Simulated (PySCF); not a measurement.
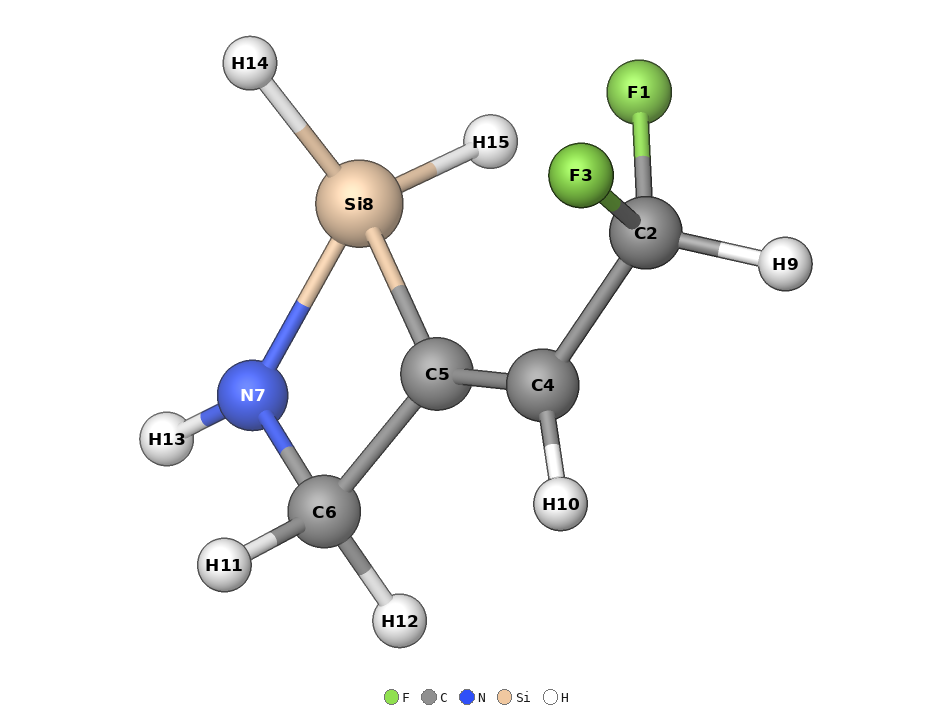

The computed structure is the end point of a GFN2-xTB optimisation. No frequency run is at hand to confirm it as a minimum. Properties computed with B3LYP/pcJ-1 indirect spin-spin coupling, non-relativistic, gas phase (PySCF 2.14.0). Isotopes: 13C, 19F, 1H, 15N, 29Si.

Give the spin–spin coupling constants of these pairs, with the number of bonds between them: F1/F3, C4/Si8, N7/H11, N7/H14, Si8/H13, C4/N7, Si8/H10.

```
    pair  bonds apart  J (Hz)
  F1, F3            2   264.5
 C4, Si8            2    −1.1
 N7, H11            2    −1.3
 N7, H14            2    −4.7
Si8, H13            2   −10.4
  C4, N7            3    −5.6
Si8, H10            3   −18.0
```

Density functionals are unreliable for couplings to fluorine, so those rows may be far off.

The geometry is semi-empirical. Around Si such bond lengths and angles can be off by a tenth of an ångström or more and by several degrees, and values that hang on the shape move with them.

Run time: the B3LYP/pcJ-1 indirect spin-spin coupling run behind this (15 atoms in its input) took 5.5 min on one thread of Intel Xeon at 2.5 GHz, with a peak memory of 1.2 GiB. The host was shared with other jobs, which can slow a run.
